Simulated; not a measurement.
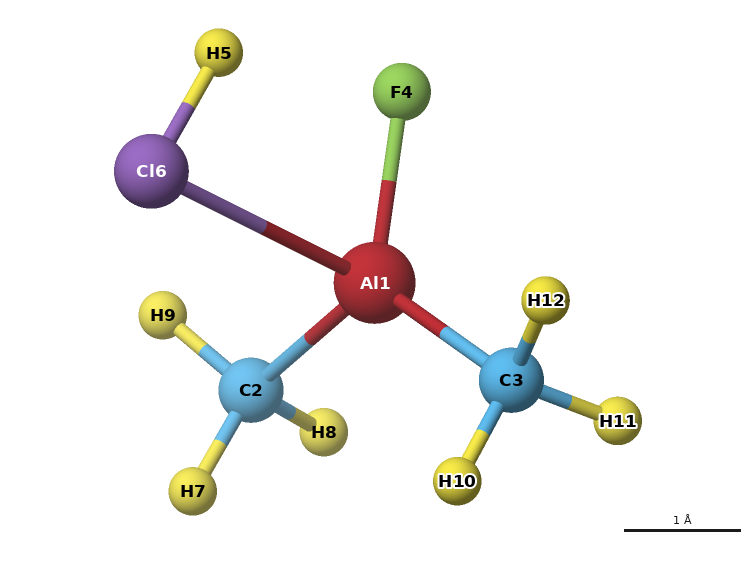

Orthographic view with a scale bar. The geometry was computed by an optimisation with PBE0-D4/def2-TZVP.

Reconstruct the coordinates (Å) as seen: x to the right, y up, z towards the viewer, origin at the mean of the atomic positions.

```xyz
12
C2H7AlClF
Al   0.21   0.30  -0.19
C   -0.86  -0.63  -1.52
C    1.39  -0.54   1.11
F    0.44   1.95  -0.44
H   -1.14   2.29   0.90
Cl  -1.72   1.26   1.43
H   -1.37  -1.50  -1.10
H   -0.23  -0.99  -2.34
H   -1.62   0.02  -1.96
H    0.92  -1.41   1.57
H    2.31  -0.89   0.63
H    1.68   0.15   1.90
```

Cost: a run of the PBE0-D4/def2-TZVP calculation behind this (12 atoms in its input) took 58 s on 8 threads of Arm Neoverse V2. The host was shared, and the program was a development build.
